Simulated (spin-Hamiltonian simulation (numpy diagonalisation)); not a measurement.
# Zeeman diagram of an arsenic-centred radical

Levels of a spin Hamiltonian for an arsenic-centred radical with the field along z. Spin S = 1/2; g = 2.0302, 2.0187 and 2.0249 along x, y and z; A⊥(⁷⁵As) = −21.9 MHz and A∥(⁷⁵As) = 537 MHz.

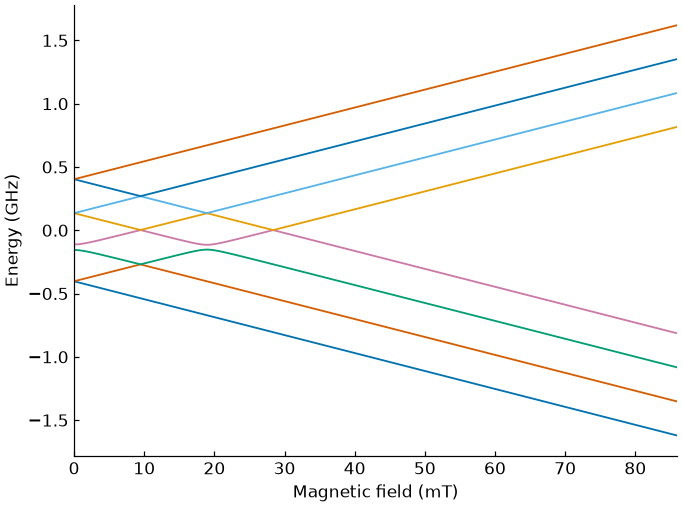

The diagram has 8 levels: 2S + 1 = 2 for the electron spin times 2I + 1 = 4 for the ⁷⁵As nucleus. At zero field they fall into five groups between 0 and 806 MHz above the lowest. The splitting comes from the hyperfine coupling alone. Towards strong fields the slopes approach ±g μ_B/2h = ±14.2 GHz/T. Within each bundle neighbouring levels end up about |A|/2 = 268 MHz apart, with A the hyperfine coupling along z.

Unless a measurement is named, the values are calculated.
